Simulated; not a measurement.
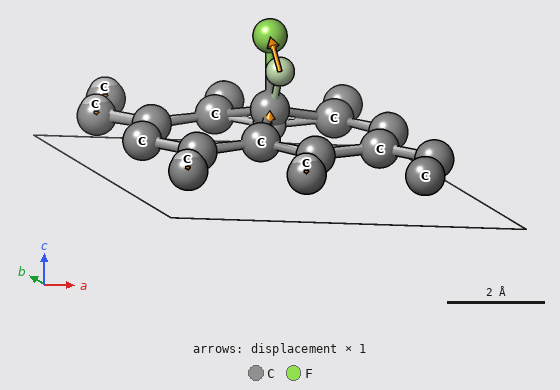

This is a relaxation of a slab of composition C18F. The starting structure is drawn faded, the final one solid; orange arrows show the displacements, at their true length.

The picture is a ball-and-stick view of the cell of the calculation, outlined in the plane, without the vacuum (origin shifted), seen slightly off an axis.

It is F on graphene monolayer, set down by a guess. The run was meant to prepare an end point of a later path (adatom hop) calculation, from a guessed geometry; whether the relaxed structure still is that end point isn't judged here.

All numbers below come from an electronic-structure code, DFT PBE, scalar-relativistic, plane waves, PAW.

Input file:
```yaml
crystal:
  lattice:
    - [7.398, 0.0, 0.0]
    - [-3.699, 6.406856, 0.0]
    - [0.0, 0.0, 12.0]
  atoms:
    - { symbol: C, position: [0.0, 0.0, 0.0833333] }
    - { symbol: C, position: [0.2222222, 0.1111111, 0.0833333] }
    - { symbol: C, position: [0.0, 0.3333333, 0.0833333] }
    - { symbol: C, position: [0.2222222, 0.4444444, 0.0833333] }
    - { symbol: C, position: [0.0, 0.6666667, 0.0833333] }
    - { symbol: C, position: [0.2222222, 0.7777778, 0.0833333] }
    - { symbol: C, position: [0.3333333, 0.0, 0.0833333] }
    - { symbol: C, position: [0.5555556, 0.1111111, 0.0833333] }
    - { symbol: C, position: [0.3333333, 0.3333333, 0.0833333] }
    - { symbol: C, position: [0.5555556, 0.4444444, 0.0833333] }
    - { symbol: C, position: [0.3333333, 0.6666667, 0.0833333] }
    - { symbol: C, position: [0.5555556, 0.7777778, 0.0833333] }
    - { symbol: C, position: [0.6666667, 0.0, 0.0833333] }
    - { symbol: C, position: [0.8888889, 0.1111111, 0.0833333] }
    - { symbol: C, position: [0.6666667, 0.3333333, 0.0833333] }
    - { symbol: C, position: [0.8888889, 0.4444444, 0.0833333] }
    - { symbol: C, position: [0.6666667, 0.6666667, 0.0833333] }
    - { symbol: C, position: [0.8888889, 0.7777778, 0.0833333] }
    - { symbol: F, position: [0.6719184, 0.6031916, 0.1875], spin: 1.0 }
magnetization:
  spin_polarized: true
basis:
  ecutwfc: 420.0
kpoints:
  mp_grid: { grid: [2, 2, 1] }
hamiltonian:
  xc: pbe
scf:
  occupations: { method: gaussian, width: 0.05 }
  lower_state_search: "off"
relax:
  f_tol: 0.03
  max_steps: 60
  adjacent_minimum: "off"
```

Launched with:
```bash
dft run input.yaml --threads 2 --pin off --max-ram 5120MiB --backend cpu --events-out ev --progress --plain --runs-dir out
```

Q: What did the optimiser do to the structure, and how much energy did it gain?

A: After 6 accepted moves (7 points after the start) the energy has fallen by 3.941 eV per cell of the calculation. Largest force component: 13 eV/Å at the start, 0.019 eV/Å at the end. The line search rejected the trial step at point 5 of the run, counted from 0. The atom that moves furthest relative to the structure's centre is F19 (0.80 Å at 35° to the normal (+c side)). By element the largest moves are F 0.80 Å, C 0.33 Å. The cell stays as it was. Among the contacts that change: C10–F19 1.635 → 2.381 Å, C17–F19 1.343 → 1.572 Å, C10–C17 1.424 → 1.474 Å, C10–C15 1.424 → 1.415 Å. Among the angles between lasting bonds that change: C10–C17–F19 72.4° → 102.8°, C18–C17–F19 88.6° → 102.8°, C12–C17–F19 109.1° → 102.9°. The program noted that the starting moments weren't kept. The run may lie on a higher electronic state than the lowest, so the end point isn't shown to be the ground-state structure. Cost: 67 s on 2 threads of Intel(R) Xeon(R) Platinum 8488C (Sapphire Rapids), on a shared host, peak memory 0.96 GiB.

Limits of the set-up: the k-point mesh may be coarse for a cell with partly filled bands; the periodic images lie only 7.4 Å apart, so the values are limited by the cell's size.
